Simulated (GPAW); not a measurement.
# Mg/Au(110): work function by functional and basis

Wanted: work functions and dipole of Mg/Au(110), with the cost of each level.

Method: GPAW, PAW setups; slab in vacuum, relaxation, in the first sound run; inputs show where later runs differ, in GPAW 26.7.0.

## 1. The starting structure

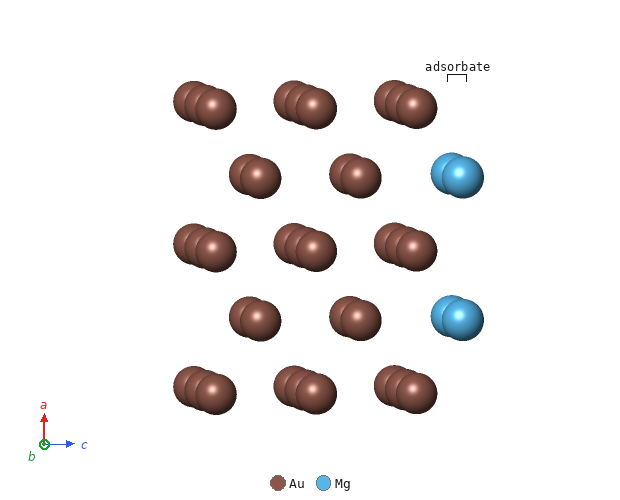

Start, viewed from the side, with the c axis across the page; gold brown, magnesium blue. 2×2×1 cells are drawn. Some periodic images of atoms are drawn too.

The cell holds 6 atoms: 5 Au and 1 Mg. Cell: a = 4.080 Å, b = 2.885 Å, c = 25.259 Å, α = 90.0°, β = 90.0°, γ = 90.0°. Vacuum lies along c.

Coordinates:

```cif
data_structure
_symmetry_space_group_name_H-M 'P 1'
_symmetry_Int_Tables_number 1
_cell_length_a 4.0800
_cell_length_b 2.8850
_cell_length_c 25.2589
_cell_angle_alpha 90.000
_cell_angle_beta 90.000
_cell_angle_gamma 90.000
_cell_volume 297.32
loop_
_atom_site_label
_atom_site_type_symbol
_atom_site_fract_x
_atom_site_fract_y
_atom_site_fract_z
_atom_site_occupancy
Au1 Au 0.00000 0.00000 0.35631 1
Au2 Au 0.50000 0.50000 0.41342 1
Au3 Au 0.00000 0.00000 0.47053 1
Au4 Au 0.50000 0.50000 0.52763 1
Au5 Au 0.00000 0.00000 0.58474 1
Mg6 Mg 0.50000 0.50000 0.64369 1
```

## 2. Relaxing the atoms

Forces are removed first; all later runs use this geometry. The lowest 3 atoms are held at bulk positions and keep their forces.

run.py

```python
import json
import numpy as np
from ase import Atoms
from ase.constraints import FixAtoms
from ase.optimize import BFGS
from gpaw import GPAW, PW

slab = Atoms(
    ['Au', 'Au', 'Au', 'Au', 'Au', 'Mg'],
    positions=[
        [0.00000, 0.00000, 9.00000],
        [2.04000, 1.44250, 10.44250],
        [0.00000, 0.00000, 11.88500],
        [2.04000, 1.44250, 13.32749],
        [0.00000, 0.00000, 14.76999],
        [2.04000, 1.44250, 16.25894]],
    cell=[[4.08, 0.0, 0.0], [0.0, 2.885, 0.0], [0.0, 0.0, 25.25894]],
    pbc=[True, True, False])

slab.calc = GPAW(mode=PW(400), xc='PBE', kpts={'size': (8, 11, 1), 'gamma': True},
                 occupations={'name': 'fermi-dirac', 'width': 0.1}, nbands='200%',
                 convergence={'density': 1e-05}, maxiter=200,
                 poissonsolver={'dipolelayer': 'xy'},
                 symmetry={'tolerance': 1e-3, 'extra_ids': [1, 1, 1, 0, 0, 0]}, txt='slab.txt')
result = {}
slab.set_constraint(FixAtoms([0, 1, 2]))
path = []
opt = BFGS(slab, maxstep=0.2)
opt.attach(lambda: path.append((slab.get_potential_energy(), slab.positions.tolist(), slab.get_forces().tolist())))
result['relaxed'] = bool(opt.run(fmax=0.03, steps=40))
result['path'] = path
energy = slab.get_potential_energy()
fermi = slab.calc.get_fermi_level()
v = slab.calc.get_electrostatic_potential().mean((0, 1)) - fermi
n = slab.calc.get_pseudo_density().mean((0, 1))
L = slab.cell[2, 2]
z = np.arange(len(v)) * L / len(v)
low, high = slab.positions[:, 2].min(), slab.positions[:, 2].max()
below, above = np.interp([low - 6.8, high + 6.8], z, v)
slopes = [np.interp(x, z, np.gradient(v, z)) for x in (low - 6.8, high + 6.8)]
eps = np.array([[slab.calc.get_eigenvalues(k, s) for k in range(len(slab.calc.get_ibz_k_points()))]
                for s in range(slab.calc.get_number_of_spins())]) - fermi
top, bottom = eps[eps < 0].max(), eps[eps > 0].min()
dipole = slab.get_dipole_moment()[2]
print(f'energy {energy:.4f} eV, Fermi level {fermi:.4f} eV, dipole {dipole:.5f} e A')
print(f'potential 6.8 A off the faces, from the Fermi level: lower {below:.4f} eV, upper {above:.4f} eV')
print(f'slope of the potential there: lower {slopes[0]:.5f}, upper {slopes[1]:.5f} eV/A')
print(f'nearest levels on the mesh: {top:.4f} and {bottom:.4f} eV')
print('magnetic moment', round(slab.get_magnetic_moment(), 3))
result.update(energy=energy, fermi=fermi, dipole=dipole, below=below, above=above, slopes=slopes, edges=[top, bottom],
              z=z.tolist(), v=v.tolist(), n=n.tolist(), positions=slab.positions.tolist(),
              forces=slab.get_forces(apply_constraint=False).tolist(), moments=slab.get_magnetic_moments().tolist())
json.dump(result, open('result.json', 'w'))
```

Launch:

```bash
$ OMP_NUM_THREADS=1 OPENBLAS_NUM_THREADS=1 python run.py
```

Output:

```text
Step          Energy          fmax
BFGS:    0      -16.578159        1.365277
BFGS:    1      -16.606472        1.268883
BFGS:    2      -16.792791        0.436530
BFGS:    3      -16.821649        0.216193
BFGS:    4      -16.823066        0.196717
BFGS:    5      -16.825715        0.205236
BFGS:    6      -16.829740        0.231883
BFGS:    7      -16.834078        0.218472
BFGS:    8      -16.836535        0.169625
BFGS:    9      -16.837872        0.164592
BFGS:   10      -16.839436        0.135650
BFGS:   11      -16.841199        0.084350
BFGS:   12      -16.842364        0.045371
BFGS:   13      -16.842691        0.012106
energy -16.8082 eV, Fermi level 0.4659 eV, dipole 0.11618 e A
potential 6.8 A off the faces, from the Fermi level: lower 5.0034 eV, upper 3.2118 eV
slope of the potential there: lower -0.00001, upper 0.00001 eV/A
nearest levels on the mesh: -0.0231 and 0.0208 eV
magnetic moment 0.0
```

Elapsed: 43 min, on 1 thread of Arm Neoverse V2, shared host; peak memory 0.41 GiB.

The steps of the relaxation:

```tsv
step	energy less that of the first step (eV)	largest force (eV/Å)
1	0.0000	1.3653
2	-0.0282	1.2689
3	-0.2149	0.4365
4	-0.2453	0.2162
5	-0.2469	0.1967
6	-0.2498	0.2052
7	-0.2539	0.2319
8	-0.2580	0.2185
9	-0.2599	0.1696
10	-0.2609	0.1646
11	-0.2623	0.1356
12	-0.2640	0.0843
13	-0.2653	0.0454
14	-0.2658	0.0121
```

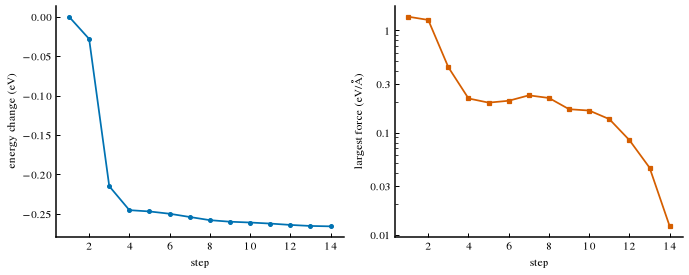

Energy and largest force along the relaxation.

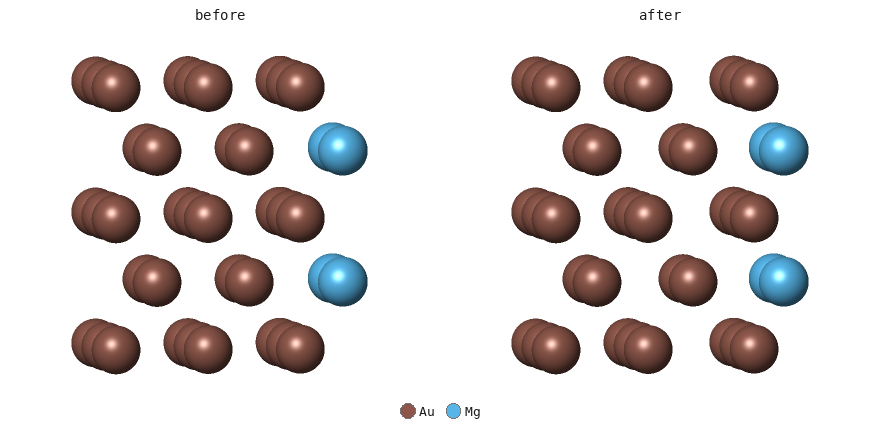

Before and after, at one scale.

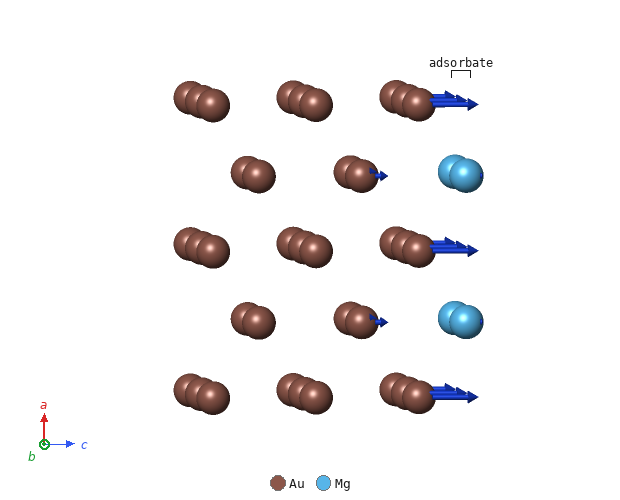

Displacements in the relaxation, exaggerated; the longest in the cell stands for 0.43 Å. 2×2×1 cells are drawn. Some periodic images of atoms are drawn too.

The atoms that moved most (Å):

```tsv
atom	dx	dy	dz	length
Au5	0.000	0.000	0.430	0.430
Au4	0.000	0.000	0.121	0.121
Mg6	0.000	0.000	0.031	0.031
```

The relaxed structure:

```xyz
6
Lattice="4.0800 0.0000 0.0000 0.0000 2.8850 0.0000 0.0000 0.0000 25.2589" Properties=species:S:1:pos:R:3
Au    0.0000    0.0000    9.0000
Au    2.0400    1.4425   10.4425
Au    0.0000    0.0000   11.8850
Au    2.0400    1.4425   13.4488
Au    0.0000    0.0000   15.1998
Mg    2.0400    1.4425   16.2899
```

Numbers from this step:

```yaml
dipole_along_the_normal: 0.1162 e·Å
levels_nearest_the_fermi_level_on_the_mesh: -0.02315, 0.02083 eV from the Fermi level
upper_work_function: 3.212 eV
lower_work_function: 5.003 eV
```

The electrostatic potential energy of an electron (without an applied field's), less the Fermi level, planar mean oscillates, so the rows of the table below give means over windows of 1.58 Å about each position, cut where the curve ends. Its maxima inside the range that stand out by 2 % of the span (Å: eV): 2.8: 5.00, 9.7: -5.96, 11.2: -6.25, 12.6: -4.60, 14.3: -2.58. Its minima: 9.1: -12.7, 10.4: -13.5, 11.9: -13.4, 13.5: -13.1, 15.3: -15.0.

The electrostatic potential energy of an electron (without an applied field's), less the Fermi level, planar mean by z; means over each step:

```tsv
z (Å)	electrostatic potential energy of an electron (without an applied field's), less the Fermi level, planar mean (eV)
0.79	4.90
2.37	5.00
3.95	5.00
5.53	5.00
7.11	4.58
8.69	-6.24
10.27	-9.48
11.85	-9.20
13.43	-8.41
15.01	-9.56
16.59	-4.51
18.17	2.60
19.75	3.19
21.33	3.21
22.91	3.21
24.49	3.27
```

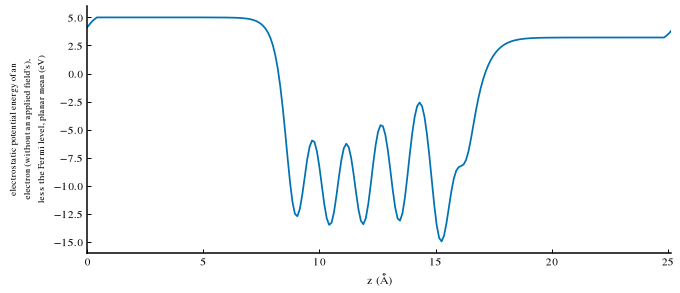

Electrostatic potential energy of an electron (without an applied field's), less the Fermi level, planar mean against z.

The pseudo valence density, planar mean oscillates, so the rows of the table below give means over windows of 2.5 Å about each position, cut where the curve ends. Its maxima inside the range that stand out by 2 % of the span (Å: e/Å³): 9.1: 0.815, 10.5: 0.832, 11.8: 0.819, 13.5: 0.819, 15.2: 0.825, 16.2: 1.24. Its minima: 9.7: 0.490, 11.2: 0.488, 12.6: 0.428, 14.3: 0.353, 15.8: 0.526.

The pseudo valence density, planar mean by z; means over each step:

```tsv
z (Å)	pseudo valence density, planar mean (e/Å³)
2.5	0
5.0	1.3e-4
7.5	0.119
10.0	0.646
12.5	0.629
15.0	0.614
17.5	0.200
20.0	5.8e-4
22.5	2.9e-6
```

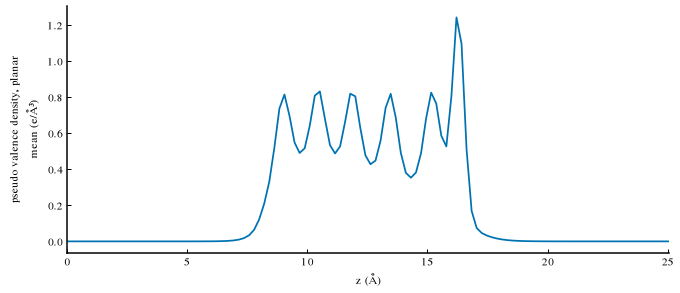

Pseudo valence density, planar mean, plotted against z.

The relaxation lowered the energy of the cell by 0.266 eV (energies extrapolated to zero smearing; the optimiser's log prints free energies). The largest force left on a free atom is 0.012 eV/Å.

## 3. The slab's potential

With the geometry fixed, the planar mean of the potential gives the vacuum level on each side.

This step: GPAW, PAW setups; slab in vacuum (GPAW 26.7.0).

run.py, as its differences from that of step 2:

```diff
@@ -3,4 +3,2 @@
 from ase import Atoms
-from ase.constraints import FixAtoms
-from ase.optimize import BFGS
 from gpaw import GPAW, PW
@@ -13,5 +11,5 @@
         [0.00000, 0.00000, 11.88500],
-        [2.04000, 1.44250, 13.32749],
-        [0.00000, 0.00000, 14.76999],
-        [2.04000, 1.44250, 16.25894]],
+        [2.04000, 1.44250, 13.44881],
+        [-0.00000, -0.00000, 15.19985],
+        [2.04000, 1.44250, 16.28987]],
     cell=[[4.08, 0.0, 0.0], [0.0, 2.885, 0.0], [0.0, 0.0, 25.25894]],
@@ -23,10 +21,4 @@
                  poissonsolver={'dipolelayer': 'xy'},
-                 symmetry={'tolerance': 1e-3, 'extra_ids': [1, 1, 1, 0, 0, 0]}, txt='slab.txt')
+                 symmetry={'tolerance': 1e-3}, txt='slab.txt')
 result = {}
-slab.set_constraint(FixAtoms([0, 1, 2]))
-path = []
-opt = BFGS(slab, maxstep=0.2)
-opt.attach(lambda: path.append((slab.get_potential_energy(), slab.positions.tolist(), slab.get_forces().tolist())))
-result['relaxed'] = bool(opt.run(fmax=0.03, steps=40))
-result['path'] = path
 energy = slab.get_potential_energy()
```

Output:

```text
energy -16.8082 eV, Fermi level 0.4660 eV, dipole 0.11621 e A
potential 6.8 A off the faces, from the Fermi level: lower 5.0034 eV, upper 3.2115 eV
slope of the potential there: lower -0.00001, upper 0.00003 eV/A
nearest levels on the mesh: -0.0232 and 0.0208 eV
magnetic moment 0.0
```

Elapsed: 5.5 min, on 1 thread; peak memory 0.4 GiB.

This step gave:

```yaml
levels_nearest_the_fermi_level_on_the_mesh: -0.02316, 0.02084 eV from the Fermi level
```

The electrostatic potential energy of an electron (without an applied field's), less the Fermi level, planar mean oscillates, so the rows of the table below give means over windows of 1.58 Å about each position, cut where the curve ends. Its maxima inside the range that stand out by 2 % of the span (Å: eV): 2.6: 5.00, 9.7: -5.96, 11.2: -6.25, 12.6: -4.60, 14.3: -2.58. Its minima: 9.1: -12.7, 10.4: -13.5, 11.9: -13.4, 13.5: -13.1, 15.3: -15.0.

Table of electrostatic potential energy of an electron (without an applied field's), less the Fermi level, planar mean by z; means over each step:

(Unchanged from step 2.)

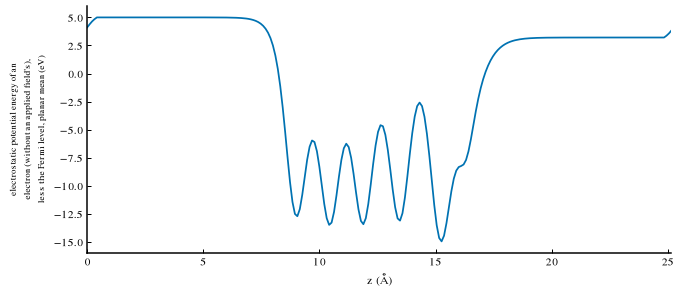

Electrostatic potential energy of an electron (without an applied field's), less the Fermi level, planar mean, plotted against z.

The pseudo valence density, planar mean oscillates, so the rows of the table below give means over windows of 2 Å about each position, cut where the curve ends. Its maxima inside the range that stand out by 2 % of the span (Å: e/Å³): 9.1: 0.815, 10.5: 0.832, 11.8: 0.819, 13.5: 0.819, 15.2: 0.825, 16.2: 1.24. Its minima: 9.7: 0.490, 11.2: 0.488, 12.6: 0.428, 14.3: 0.353, 15.8: 0.526.

The pseudo valence density, planar mean by z; means over each step:

```tsv
z (Å)	pseudo valence density, planar mean (e/Å³)
4	5.6e-6
6	0.00122
8	0.238
10	0.653
12	0.587
14	0.556
16	0.703
18	0.0221
20	4.3e-4
22	6.2e-6
```

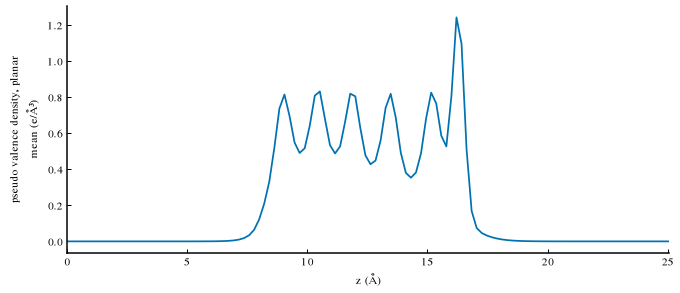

Pseudo valence density, planar mean, plotted against z.

Force by atom:

```tsv
atom	x (eV/Å)	y (eV/Å)	z (eV/Å)	size
Au1	0.000	0.000	-0.165	0.165
Au2	0.000	0.000	-0.516	0.516
Au3	0.000	0.000	0.675	0.675
Au4	0.000	0.000	0.006	0.006
Au5	0.000	0.000	0.012	0.012
Mg6	0.000	0.000	-0.012	0.012
```

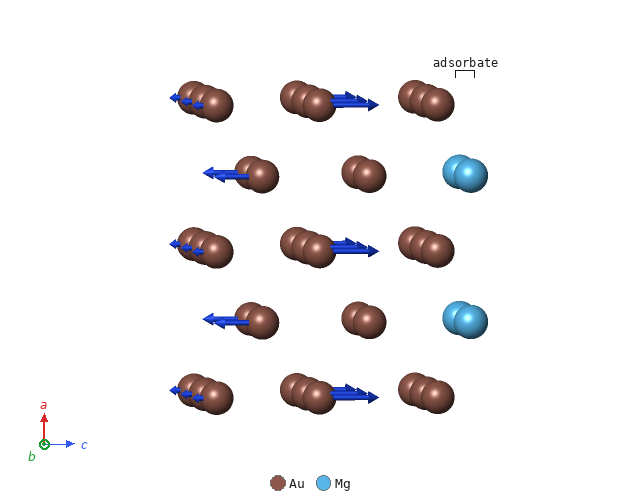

Force as arrows, the longest 0.675 eV/Å. 2×2×1 cells are drawn. Some periodic images of atoms are drawn too.

The potential is flat to 3.0e-5 eV/Å where it is read, so the vacuum is wide enough.

## 4. Self-consistent run: xc = "vdW-DF2"

The same geometry under vdW-DF2, to see how far the functional moves the levels against the vacuum (the van der Waals functionals take revPBE setups).

run.py, as its differences from that of step 3:

```diff
@@ -17,3 +17,3 @@
 
-slab.calc = GPAW(mode=PW(400), xc='PBE', kpts={'size': (8, 11, 1), 'gamma': True},
+slab.calc = GPAW(mode=PW(400), xc='vdW-DF2', kpts={'size': (8, 11, 1), 'gamma': True},
                  occupations={'name': 'fermi-dirac', 'width': 0.1}, nbands='200%',
```

Output:

```text
energy -838.0556 eV, Fermi level 0.3377 eV, dipole 0.12146 e A
potential 6.8 A off the faces, from the Fermi level: lower 5.3961 eV, upper 3.5234 eV
slope of the potential there: lower -0.00003, upper 0.00027 eV/A
nearest levels on the mesh: -0.0005 and 0.0204 eV
magnetic moment 0.0
```

Wall time 12 min (1 thread); peak memory 0.57 GiB.

This step gave:

| Item | Value |
| --- | --- |
| dipole along the normal | 0.1215 e·Å |
| levels nearest the Fermi level on the mesh | -4.76e-4, 0.02035 eV from the Fermi level |
| upper work function | 3.523 eV |
| lower work function | 5.396 eV |

The electrostatic potential energy of an electron (without an applied field's), less the Fermi level, planar mean oscillates, so the rows of the table below give means over windows of 1.58 Å about each position, cut where the curve ends. Its maxima inside the range that stand out by 2 % of the span (Å: eV): 2.4: 5.40, 9.7: -6.23, 11.2: -6.57, 12.6: -4.91, 14.3: -2.89. Its minima: 9.1: -12.9, 10.4: -13.8, 11.9: -13.8, 13.5: -13.4, 15.3: -15.2.

The electrostatic potential energy of an electron (without an applied field's), less the Fermi level, planar mean by z; means over each step:

```tsv
z (Å)	electrostatic potential energy of an electron (without an applied field's), less the Fermi level, planar mean (eV)
0.79	5.29
2.37	5.40
3.95	5.40
5.53	5.39
7.11	4.90
8.69	-6.30
10.27	-9.79
11.85	-9.53
13.43	-8.72
15.01	-9.82
16.59	-4.53
18.17	2.80
19.75	3.49
21.33	3.52
22.91	3.52
24.49	3.59
```

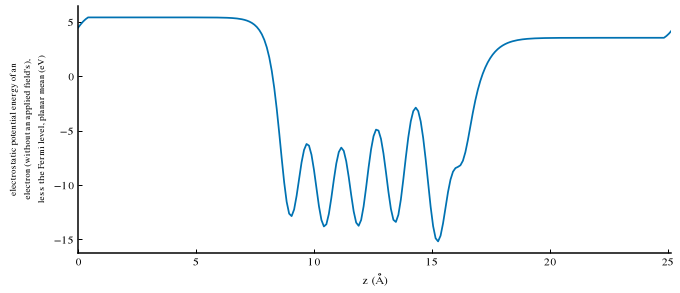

Electrostatic potential energy of an electron (without an applied field's), less the Fermi level, planar mean against z.

The pseudo valence density, planar mean oscillates, so the rows of the table below give means over windows of 1 Å about each position, cut where the curve ends. Its maxima inside the range that stand out by 2 % of the span (Å: e/Å³): 9.1: 0.815, 10.5: 0.831, 11.8: 0.819, 13.5: 0.820, 15.2: 0.825, 16.2: 1.24. Its minima: 9.7: 0.490, 11.2: 0.489, 12.6: 0.428, 14.3: 0.353, 15.8: 0.527.

Pseudo valence density, planar mean against z; means over each step:

```tsv
z (Å)	pseudo valence density, planar mean (e/Å³)
5	5.6e-5
6	7.4e-4
7	0.0104
8	0.158
9	0.654
10	0.627
11	0.601
12	0.677
13	0.580
14	0.498
15	0.640
16	0.836
17	0.222
18	0.0152
19	0.00250
20	3.8e-4
21	5.2e-5
```

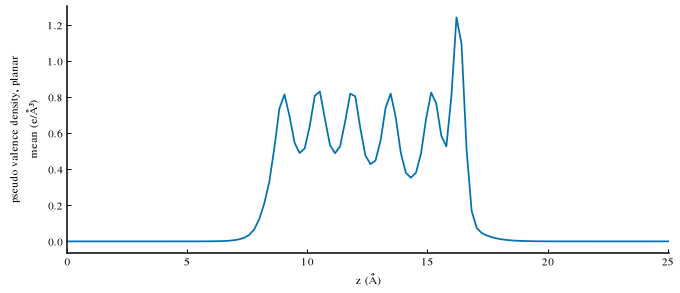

Pseudo valence density, planar mean, plotted against z.

Force by atom:

```tsv
atom	x (eV/Å)	y (eV/Å)	z (eV/Å)	size
Au1	0.00	0.00	-1.41	1.41
Au2	0.00	0.00	-0.80	0.80
Au3	0.00	0.00	0.95	0.95
Au4	0.00	0.00	0.24	0.24
Au5	0.00	0.00	0.59	0.59
Mg6	0.00	0.00	0.43	0.43
```

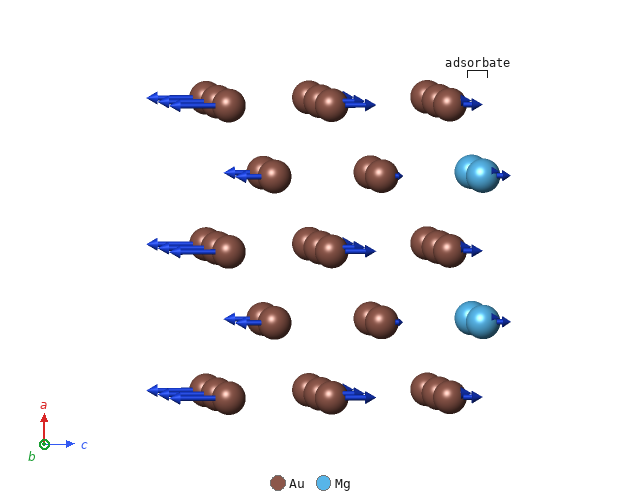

Force as arrows, the longest 1.41 eV/Å. 2×2×1 cells are drawn. Some periodic images of atoms are drawn too.

The upper face's work function is 3.523 eV, against 3.212 eV in the first plane-wave PBE run at this geometry.

## 5. OptPBE vdW: xc = "optPBE-vdW"

The same geometry under optPBE-vdW, to see how far the functional moves the levels against the vacuum (the van der Waals functionals take revPBE setups).

run.py, as its differences from that of step 4:

```diff
@@ -17,3 +17,3 @@
 
-slab.calc = GPAW(mode=PW(400), xc='vdW-DF2', kpts={'size': (8, 11, 1), 'gamma': True},
+slab.calc = GPAW(mode=PW(400), xc='optPBE-vdW', kpts={'size': (8, 11, 1), 'gamma': True},
                  occupations={'name': 'fermi-dirac', 'width': 0.1}, nbands='200%',
```

Output:

```text
energy -102.8187 eV, Fermi level 0.3645 eV, dipole 0.11593 e A
potential 6.8 A off the faces, from the Fermi level: lower 5.1838 eV, upper 3.3961 eV
slope of the potential there: lower -0.00001, upper 0.00002 eV/A
nearest levels on the mesh: -0.0033 and 0.0074 eV
magnetic moment 0.0
```

Elapsed: 4.5 min, on 1 thread; peak memory 0.57 GiB.

Numbers from this step:

```yaml
dipole_along_the_normal: 0.1159 e·Å
levels_nearest_the_fermi_level_on_the_mesh: -0.003305, 0.007448 eV from the Fermi level
upper_work_function: 3.396 eV
lower_work_function: 5.184 eV
```

The upper face's work function is 3.396 eV, against 3.212 eV in the first plane-wave PBE run at this geometry.

(Continued in part 2 of 2.)

[Logs are printed without paths, hosts, clocks, repeated set-up lines and the standing remarks that a program may print on its own settings, such as how far it seeks lower states.]

[Hosts, paths, dates, database ids (printed as entryN), source tags and the programs' standing remarks are cut or masked in the printed files.]
